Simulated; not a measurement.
**Geometry relaxation, with input and output: In**

- system: In (Im-3m, 1 atom in the cell)
- method: DFT, PBE, PAW with the program's earlier generated frozen-core files (soft_1), scalar-relativistic, PAW set soft_1, no spin polarisation

The structure was built on a prototype by a generator; it need not be a known phase. It belongs to a series of runs on one base structure; here: cell and atoms relaxed from a first guess. Figures and captions count atoms from 1; the log counts them from 0 in places.

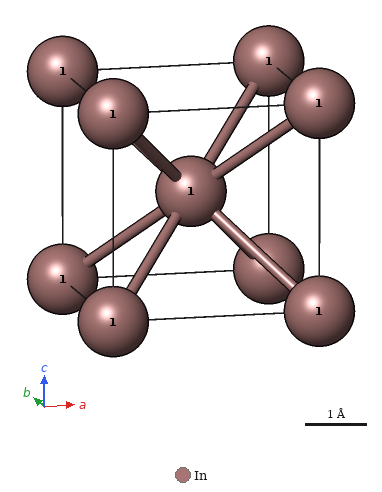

Figure 1. The structure as given in the input (ball-and-stick view of the cell 2 times as large as that of the calculation, set on its symmetry axes, seen slightly off an axis; atoms are numbered from 1 in the order of the input). Near neighbours in the crystal (not all of them lie inside the picture): In has 8 In at 3.03 Å.

Input file
```yaml
crystal:
  lattice:
    - [-1.7468291235, 1.7468291235, 1.7468291235]
    - [1.7468291235, -1.7468291235, 1.7468291235]
    - [1.7468291235, 1.7468291235, -1.7468291235]
  atoms:
    - { symbol: In, position: [0.0, 0.0, 0.0] }
kpoints:
  mp_grid: { grid: [15, 15, 15] }
scf:
  occupations: { method: fermi_dirac, width: 0.05 }
hamiltonian:
  xc: pbe
  pseudopotentials: { kind: paw, paw: { folder: soft_1 } }
output:
  forces: true
  stress: true
relax:
  f_tol: 0.005
  max_steps: 80
  cell: {}
```

Machine: 1 thread of Arm Neoverse V2, 24 GiB of memory available, shared host.

Launched with:
```bash
dft run input.yaml --threads 1 --pin off --max-ram 2048MiB --backend cpu --events-out ev --progress --plain --runs-dir out
```

Output
```
Engine: dft, aarch64-unknown-linux-gnu
Pseudopotentials: kind: paw
Pseudopotential: In, paw, valence charge 13, recommended cutoff 420 eV (normal), [file]
Functional definition: PBE
  parameter kappa = 0.804
  parameter beta = 0.06672455060314922
  exchange = pbe_x(kappa = kappa, mu = beta*pi^2/3)
  correlation = pbe_c(beta = beta)
Crystal: 1 atoms, lattice volume = 21.321 Å³
Basis set: ecut = 420 eV, 429 PW (Γ), exchange–correlation on 48×48×48 points (8 copies of the dense FFT grid, shifted against one another)
Bands: 11, of which v1, the nominal top of the filled ones, is band 7 counted from 1 (6 counted from 0)
Symmetry: 48 space group operations
Space group: Im-3m (ITA 229), of the structure as read, at distance tolerance 2.8e-5 Å
k-points: 120 of 3375
Non-local potential: In, projectors of the file, l = 0: 2, l = 1: 2, l = 2: 2, l = 3: 1
PAW form: soft (Blöchl's): semilocal exchange-correlation on the pseudo side does not see the compensation charge
PAW one-centre angular grid: In, 590 points (default); XC on 64 Gauss nodes
Initial density: superposition of atomic densities (chi_scale 0.1, normalization cell)
Initial wavefunctions: pseudopotential atomic-orbital guess
Functional: x = pbe(κ = 0.804, μ = 0.2195149727645171), c = pbe(β = 0.06672455060314922)
SCF iter   1: F=—  HF=-5597.660918 eV  |F-HF|=—  |Δ(HF+E_count)|=         —  Δρ=1.89e-2  dr2=9.12e-2  ethr=3.10e-3  ⟨swp⟩=5.9  Hψ=8675  notcnv=0
preconditioner: auto → none  [metal: Δε(μ)=0.049 eV  Ē_g=20.799 eV  σ=0.050 eV  W_gap=0.23  n_scr=0 (ndim 8)  ℏωp=29.0 eV  f_vac=0.000  D(μ)=0.30/eV (n_scr^D=0)]
SCF iter   2: F=—  HF=-5597.627018 eV  |F-HF|=—  |Δ(HF+E_count)|=   3.39e-2  Δρ=9.51e-3  dr2=8.40e-3  ethr=7.02e-4  ⟨swp⟩=2.9  Hψ=3502  notcnv=0  defer=48
SCF iter   3: F=—  HF=-5597.628241 eV  |F-HF|=—  |Δ(HF+E_count)|=   1.22e-3  Δρ=3.27e-3  dr2=1.06e-3  ethr=6.46e-5  ⟨swp⟩=1.0  Hψ=1272  notcnv=0  defer=48
SCF iter   4: F=—  HF=-5597.628534 eV  |F-HF|=—  |Δ(HF+E_count)|=   2.93e-4  Δρ=9.53e-5  dr2=1.27e-6  ethr=8.19e-6  ⟨swp⟩=1.1  Hψ=1310  notcnv=0  defer=48
SCF iter   5: F=—  HF=-5597.628535 eV  |F-HF|=—  |Δ(HF+E_count)|=   1.23e-6  Δρ=1.22e-5  dr2=8.86e-9  ethr=7.69e-10  ⟨swp⟩=5.0  Hψ=4329  notcnv=0
SCF iter   6: F=-5597.628535 eV  HF=-5597.628535 eV  |F-HF|=1.12e-10  |Δ(HF+E_count)|=   1.19e-8  Δρ=1.10e-6  dr2=1.03e-10  ethr=6.81e-11  ⟨swp⟩=2.0  Hψ=4001  notcnv=0
SCF 1 converged in 6 iterations: F = -5597.628535 eV  dr2 = 1.03e-10
  greatest PAW one-centre occupation: 0.981 electrons in one spin orbital (limit 2), on the In atom at site 0 (counted from 0), in its partial waves of l = 2
relax step   1: F+E_penalty+E_count = -5597.62853513 eV  Δ(F+E_penalty+E_count) = +0.000e0 eV  max|allowed force component| = 0.000e0 eV/Å  Δτ_max = 0.0000 Å  P = +18.104 GPa  Ω = 21.321 Å³  (6 SCF iters, dr2 threshold 1.00e-7 eV, accepted)
Crystal: 1 atoms, lattice volume = 24.594 Å³
Basis set: ecut = 420 eV, 459 PW (Γ), exchange–correlation on 48×48×48 points (8 copies of the dense FFT grid, shifted against one another)
Initial density: handed on by an earlier stage of this run
Initial wavefunctions: those handed on with the density
iter 1 solved again at ethr=2.25e-5 eV; its pass at ethr=3.10e-3 eV (dr2=2.92e-3 eV) is discarded
SCF iter   1: F=—  HF=-5597.854826 eV  |F-HF|=—  |Δ(HF+E_count)|=         —  Δρ=3.25e-3  dr2=3.25e-3  ethr=2.25e-5  ⟨swp⟩=2.1  Hψ=12518  notcnv=0
preconditioner: auto → Kerker (q_TF=auto, 2.453 Å⁻¹)  [metal: Δε(μ)=0.007 eV  Ē_g=20.325 eV  σ=0.050 eV  W_gap=0.04  n_scr=12 (ndim 8)  ℏωp=27.0 eV  f_vac=0.000  D(μ)=0.42/eV (n_scr^D=0)]
SCF iter   2: F=—  HF=-5597.854155 eV  |F-HF|=—  |Δ(HF+E_count)|=   6.72e-4  Δρ=2.12e-3  dr2=1.15e-3  ethr=2.25e-5  ⟨swp⟩=2.0  Hψ=2002  notcnv=0
SCF iter   3: F=—  HF=-5597.854002 eV  |F-HF|=—  |Δ(HF+E_count)|=   1.53e-4  Δρ=5.70e-4  dr2=9.10e-5  ethr=8.83e-6  ⟨swp⟩=2.0  Hψ=1918  notcnv=0
SCF iter   4: F=—  HF=-5597.853992 eV  |F-HF|=—  |Δ(HF+E_count)|=   1.02e-5  Δρ=7.90e-5  dr2=9.53e-7  ethr=7.00e-7  ⟨swp⟩=2.0  Hψ=2017  notcnv=0
SCF iter   5: F=-5597.853993 eV  HF=-5597.853993 eV  |F-HF|=2.71e-8  |Δ(HF+E_count)|=   1.21e-6  Δρ=1.37e-5  dr2=3.32e-8  ethr=7.69e-10  ⟨swp⟩=4.6  Hψ=4249  notcnv=0
SCF 2 converged in 5 iterations: F = -5597.853993 eV  dr2 = 3.32e-8
relax step   2: F+E_penalty+E_count = -5597.85399291 eV  Δ(F+E_penalty+E_count) = -2.255e-1 eV  max|allowed force component| = 0.000e0 eV/Å  Δτ_max = 0.0000 Å  P = +5.664 GPa  Ω = 24.594 Å³  energy of the carried Pulay correction = -6.563e-4 eV  (5 SCF iters, dr2 threshold 1.00e-7 eV, accepted)
Crystal: 1 atoms, lattice volume = 26.437 Å³
Basis set: ecut = 420 eV, 531 PW (Γ), exchange–correlation on 48×48×48 points (8 copies of the dense FFT grid, shifted against one another)
iter 1 solved again at ethr=4.66e-6 eV; its pass at ethr=3.10e-3 eV (dr2=6.06e-4 eV) is discarded
SCF iter   1: F=—  HF=-5597.895751 eV  |F-HF|=—  |Δ(HF+E_count)|=         —  Δρ=1.44e-3  dr2=6.85e-4  ethr=4.66e-6  ⟨swp⟩=2.1  Hψ=12727  notcnv=0
preconditioner: auto → Kerker (q_TF=auto, 2.424 Å⁻¹)  [metal: Δε(μ)=0.054 eV  Ē_g=19.842 eV  σ=0.050 eV  W_gap=0.26  n_scr=12 (ndim 8)  ℏωp=26.0 eV  f_vac=0.000  D(μ)=0.53/eV (n_scr^D=0)]
SCF iter   2: F=—  HF=-5597.895601 eV  |F-HF|=—  |Δ(HF+E_count)|=   1.50e-4  Δρ=9.66e-4  dr2=2.52e-4  ethr=4.66e-6  ⟨swp⟩=2.0  Hψ=2005  notcnv=0
SCF iter   3: F=—  HF=-5597.895566 eV  |F-HF|=—  |Δ(HF+E_count)|=   3.52e-5  Δρ=2.51e-4  dr2=2.05e-5  ethr=1.94e-6  ⟨swp⟩=1.6  Hψ=1641  notcnv=0
SCF iter   4: F=—  HF=-5597.895562 eV  |F-HF|=—  |Δ(HF+E_count)|=   3.46e-6  Δρ=3.94e-5  dr2=2.97e-7  ethr=1.58e-7  ⟨swp⟩=2.0  Hψ=2026  notcnv=0
SCF iter   5: F=-5597.895563 eV  HF=-5597.895563 eV  |F-HF|=1.02e-8  |Δ(HF+E_count)|=   2.81e-7  Δρ=7.45e-6  dr2=1.14e-8  ethr=7.69e-10  ⟨swp⟩=4.0  Hψ=3916  notcnv=0
SCF 3 converged in 5 iterations: F = -5597.895563 eV  dr2 = 1.14e-8
relax step   3: F+E_penalty+E_count = -5597.89556278 eV  Δ(F+E_penalty+E_count) = -4.157e-2 eV  max|allowed force component| = 0.000e0 eV/Å  Δτ_max = 0.0000 Å  P = +1.871 GPa  Ω = 26.437 Å³  energy of the carried Pulay correction = -9.654e-4 eV  (5 SCF iters, dr2 threshold 1.00e-7 eV, accepted)
Crystal: 1 atoms, lattice volume = 27.452 Å³
Basis set: ecut = 420 eV, 555 PW (Γ), exchange–correlation on 48×48×48 points (8 copies of the dense FFT grid, shifted against one another)
iter 1 solved again at ethr=1.18e-6 eV; its pass at ethr=3.10e-3 eV (dr2=1.53e-4 eV) is discarded
SCF iter   1: F=—  HF=-5597.902357 eV  |F-HF|=—  |Δ(HF+E_count)|=         —  Δρ=7.24e-4  dr2=1.76e-4  ethr=1.18e-6  ⟨swp⟩=2.1  Hψ=12503  notcnv=0
preconditioner: auto → Kerker (q_TF=auto, 2.409 Å⁻¹)  [metal: Δε(μ)=0.013 eV  Ē_g=19.605 eV  σ=0.050 eV  W_gap=0.07  n_scr=12 (ndim 8)  ℏωp=25.6 eV  f_vac=0.000  D(μ)=0.58/eV (n_scr^D=0)]
SCF iter   2: F=—  HF=-5597.902318 eV  |F-HF|=—  |Δ(HF+E_count)|=   3.87e-5  Δρ=4.92e-4  dr2=6.71e-5  ethr=1.18e-6  ⟨swp⟩=2.0  Hψ=1928  notcnv=0
SCF iter   3: F=—  HF=-5597.902302 eV  |F-HF|=—  |Δ(HF+E_count)|=   1.55e-5  Δρ=1.20e-4  dr2=5.20e-6  ethr=5.16e-7  ⟨swp⟩=1.1  Hψ=1380  notcnv=0
SCF iter   4: F=-5597.902302 eV  HF=-5597.902302 eV  |F-HF|=7.23e-8  |Δ(HF+E_count)|=   6.16e-7  Δρ=2.14e-5  dr2=9.40e-8  ethr=7.69e-10  ⟨swp⟩=3.0  Hψ=5407  notcnv=0
SCF 4 converged in 4 iterations: F = -5597.902302 eV  dr2 = 9.40e-8
  greatest PAW one-centre occupation: 0.982 electrons in one spin orbital (limit 2), on the In atom at site 0 (counted from 0), in its partial waves of l = 2
relax step   4: F+E_penalty+E_count = -5597.90230190 eV  Δ(F+E_penalty+E_count) = -6.739e-3 eV  max|allowed force component| = 0.000e0 eV/Å  Δτ_max = 0.0000 Å  P = +0.365 GPa  Ω = 27.452 Å³  energy of the carried Pulay correction = -1.121e-3 eV  (4 SCF iters, dr2 threshold 1.00e-7 eV, accepted)
Crystal: 1 atoms, lattice volume = 27.724 Å³
iter 1 solved again at ethr=1.10e-7 eV; its pass at ethr=3.10e-3 eV (dr2=1.43e-5 eV) is discarded
SCF iter   1: F=—  HF=-5597.902587 eV  |F-HF|=—  |Δ(HF+E_count)|=         —  Δρ=1.93e-4  dr2=1.31e-5  ethr=1.10e-7  ⟨swp⟩=3.2  Hψ=12208  notcnv=0
preconditioner: auto → Kerker (q_TF=auto, 2.405 Å⁻¹)  [metal: Δε(μ)=0.055 eV  Ē_g=19.536 eV  σ=0.050 eV  W_gap=0.26  n_scr=12 (ndim 8)  ℏωp=25.4 eV  f_vac=0.000  D(μ)=0.59/eV (n_scr^D=0)]
SCF iter   2: F=—  HF=-5597.902583 eV  |F-HF|=—  |Δ(HF+E_count)|=   4.23e-6  Δρ=1.33e-4  dr2=5.20e-6  ethr=1.01e-7  ⟨swp⟩=1.2  Hψ=1438  notcnv=0
SCF iter   3: F=—  HF=-5597.902582 eV  |F-HF|=—  |Δ(HF+E_count)|=   7.92e-7  Δρ=3.18e-5  dr2=4.10e-7  ethr=4.00e-8  ⟨swp⟩=1.0  Hψ=1328  notcnv=0
SCF iter   4: F=-5597.902582 eV  HF=-5597.902582 eV  |F-HF|=5.68e-9  |Δ(HF+E_count)|=   5.49e-8  Δρ=6.42e-6  dr2=8.64e-9  ethr=7.69e-10  ⟨swp⟩=4.1  Hψ=4139  notcnv=0
SCF 5 converged in 4 iterations: F = -5597.902582 eV  dr2 = 8.64e-9
relax step   5: F+E_penalty+E_count = -5597.90258201 eV  Δ(F+E_penalty+E_count) = -2.801e-4 eV  max|allowed force component| = 0.000e0 eV/Å  Δτ_max = 0.0000 Å  P = +0.015 GPa  Ω = 27.724 Å³  energy of the carried Pulay correction = -1.161e-3 eV  (4 SCF iters, dr2 threshold 1.00e-7 eV, accepted)
Initial wavefunctions: pseudopotential atomic-orbital guess (no wavefunctions were taken with the density)
iter 1 solved again at ethr=1.81e-7 eV; its pass at ethr=3.10e-3 eV (dr2=2.35e-5 eV) is discarded
SCF iter   1: F=—  HF=-5597.899046 eV  |F-HF|=—  |Δ(HF+E_count)|=         —  Δρ=1.69e-3  dr2=1.94e-5  ethr=1.81e-7  ⟨swp⟩=3.0  Hψ=12204  notcnv=0
preconditioner: auto → Kerker (q_TF=auto, 2.405 Å⁻¹)  [metal: Δε(μ)=0.056 eV  Ē_g=19.532 eV  σ=0.050 eV  W_gap=0.27  n_scr=12 (ndim 8)  ℏωp=25.4 eV  f_vac=0.000  D(μ)=0.59/eV (n_scr^D=0)]
SCF iter   2: F=—  HF=-5597.902200 eV  |F-HF|=—  |Δ(HF+E_count)|=   3.15e-3  Δρ=8.55e-4  dr2=4.87e-6  ethr=1.49e-7  ⟨swp⟩=2.0  Hψ=1486  notcnv=0
SCF iter   3: F=—  HF=-5597.903272 eV  |F-HF|=—  |Δ(HF+E_count)|=   1.07e-3  Δρ=2.08e-5  dr2=6.24e-9  ethr=3.75e-8  ⟨swp⟩=2.0  Hψ=1500  notcnv=0
SCF iter   4: F=—  HF=-5597.903270 eV  |F-HF|=—  |Δ(HF+E_count)|=   1.68e-6  Δρ=2.10e-6  dr2=3.94e-10  ethr=4.80e-11  ⟨swp⟩=2.1  Hψ=1583  notcnv=0
SCF iter   5: F=-5597.903270 eV  HF=-5597.903270 eV  |F-HF|=1.82e-12  |Δ(HF+E_count)|=   2.21e-9  Δρ=1.47e-7  dr2=4.83e-12  ethr=1.00e-12  ⟨swp⟩=4.0  Hψ=5648  notcnv=0
SCF 6 converged in 5 iterations: F = -5597.903270 eV  dr2 = 4.83e-12
relax step   6: F+E_penalty+E_count = -5597.90327021 eV  Δ(F+E_penalty+E_count) = -6.882e-4 eV  max|allowed force component| = 0.000e0 eV/Å  Δτ_max = 0.0000 Å  P = +0.034 GPa  Ω = 27.724 Å³  stress off target by 3.41e-2 GPa  SCF on the basis re-selected at this cell (its energy is not comparable with the rows above)  (5 SCF iters)
```

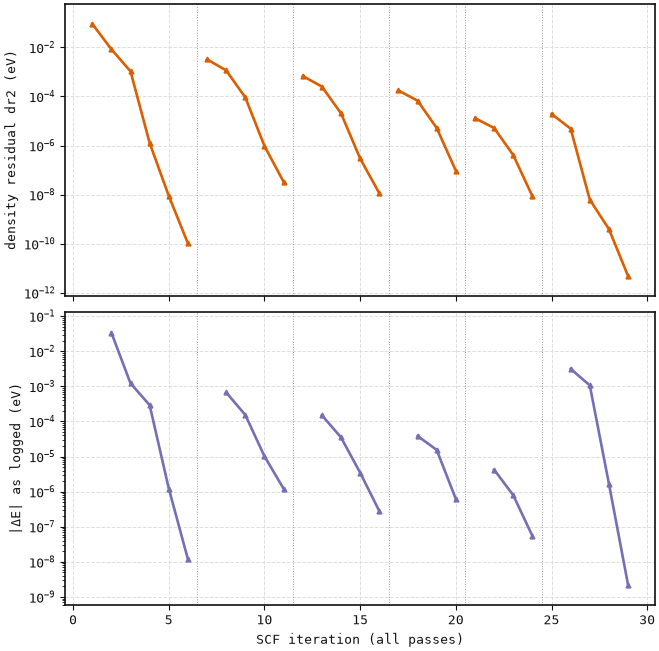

Figure 2. Convergence of the self-consistent field: density residual dr2 and size of the energy change against the SCF iteration. The dotted lines part the SCF passes of the relaxation: geometry steps, rejected trials and re-solves on a re-selected basis. The 6 passes take 4 to 6 iterations each, 29 in all.

```
basis re-selected at this cell: Δ(F+E_penalty+E_count) = -6.882e-4 eV, ΔP = +0.019 GPa vs the last step (what re-selecting the basis moved, of the pressure what is left beyond the Pulay correction that the steps carried, after the strain that the cell walked since its last selection, with what the two solves' SCF thresholds leave and, on support functions, any second-order correction that the steps lacked; it is no measure of the basis error at this ecutwfc). This SCF's stress stands 3.41e-2 GPa from its target on what of the cell is left free (relax.cell.stress_tol is 5.00e-2 GPa) and its largest allowed force component is 0.00e0 eV/Å (relax.f_tol is 5.00e-3 eV/Å): within both
SCF converged after 5 iterations
Free energy (F): -5597.903270 eV
Harris-Foulkes:  -5597.903270 eV  (|F-HF|=1.82e-12)
Internal energy: -5597.898551 eV  (E = F + TS)
E sigma→0 (E₀):  -5597.900911 eV
Entropy (-TS):   -0.004719 eV (-4.719 meV/atom)
Fermi energy:    9.549534 eV
--- Per-component energies (eV) ---
  E_band       = -31.977853
  E_kinetic    = 215.897172
  E_local      = -1046.419934  (includes V_loc(G=0)·N_el)
  E_nonlocal   = 326.489050
  E_hartree    = 417.177164
  E_xc         = -143.617069
  E_vxc        = -89.987074  (∫ρ·V_xc dr)
  E_paw        = -4206.181079  (= ΣΔE_a)
  E_vpaw       = -272.311475  (= ΣTr[D̂ρ^β])
  E_aug_tail   = 0.000145  (compensation charges beyond the density's cutoff)
  E_ewald      = -1161.244001
  E_smearing   = -0.004719  (= −TS)
  E_closure    = 0.000000  (closes the sum)
  Σ components = -5597.903270   (vs F -5597.903270, Δ=0.00e0)
--- Forces (eV/Å), atoms counted from 1 ---
  atom   1  In     0.00000000     0.00000000     0.00000000
  max |Σ_I F_I| component: 2.47e-31 eV/Å
--- Stress (GPa, compression-positive) ---
        0.034098       0.000000       0.000000
       -0.000000       0.034098       0.000000
        0.000000       0.000000       0.034098
  P = ⅓ Tr σ = 0.0341 GPa (0.341 kbar)
--- Relaxed structure (5 steps of the walk, 5 accepted, 1 SCFs on fresh bases) ---
  F+E_penalty+E_count = -5597.90327021 eV   max|allowed force component| = 0.000e0 eV/Å   (the final SCF, on the basis selected at the relaxed cell)
  cell:  # Å, volume = 27.7239 Å³
    - [-1.9066235169048293, 1.9066235169048293, 1.9066235169048293]
    - [1.9066235169048293, -1.9066235169048293, 1.9066235169048293]
    - [1.9066235169048293, 1.9066235169048293, -1.9066235169048293]
  atoms:
    - { symbol: In, position: [0.0, 0.0, 0.0] }
```

Trajectory as extended XYZ (Å, eV, eV/Å), 6 frames, from step=1 to step=6
```
1
Lattice="-1.7468 1.7468 1.7468 1.7468 -1.7468 1.7468 1.7468 1.7468 -1.7468" Properties=species:S:1:pos:R:3:forces:R:3 step=1 energy=-5597.62853 pressure_GPa=18.10
In    0.0000    0.0000    0.0000    0.0000   0.0000   0.0000
1
Lattice="-1.8320 1.8320 1.8320 1.8320 -1.8320 1.8320 1.8320 1.8320 -1.8320" Properties=species:S:1:pos:R:3:forces:R:3 step=2 energy=-5597.85399 pressure_GPa=5.66
In    0.0000    0.0000    0.0000    0.0000   0.0000   0.0000
1
Lattice="-1.8767 1.8767 1.8767 1.8767 -1.8767 1.8767 1.8767 1.8767 -1.8767" Properties=species:S:1:pos:R:3:forces:R:3 step=3 energy=-5597.89556 pressure_GPa=1.87
In    0.0000    0.0000    0.0000    0.0000   0.0000   0.0000
1
Lattice="-1.9004 1.9004 1.9004 1.9004 -1.9004 1.9004 1.9004 1.9004 -1.9004" Properties=species:S:1:pos:R:3:forces:R:3 step=4 energy=-5597.90230 pressure_GPa=0.37
In    0.0000    0.0000    0.0000    0.0000   0.0000   0.0000
1
Lattice="-1.9066 1.9066 1.9066 1.9066 -1.9066 1.9066 1.9066 1.9066 -1.9066" Properties=species:S:1:pos:R:3:forces:R:3 step=5 energy=-5597.90258 pressure_GPa=0.02
In    0.0000    0.0000    0.0000    0.0000   0.0000   0.0000
1
Lattice="-1.9066 1.9066 1.9066 1.9066 -1.9066 1.9066 1.9066 1.9066 -1.9066" Properties=species:S:1:pos:R:3:forces:R:3 step=6 energy=-5597.90327 pressure_GPa=0.03
In    0.0000    0.0000    0.0000    0.0000   0.0000   0.0000
```

Results in brief

- outcome: converged
- space group (tolerance 0.01 Å): Im-3m (229)
- electrons treated: 13
- free energy: −5597.9033 eV
- Fermi energy: 9.550 eV
- pressure: 0.03 GPa
- final volume: 27.72 Å³
- largest force (length of the vector) at the end: under 0.001 eV/Å
- final cell: a = 3.302 Å, b = 3.302 Å, c = 3.302 Å, α = 109.47°, β = 109.47°, γ = 109.47°
- wall time: 7.3 s
- peak memory: 0.3 GiB
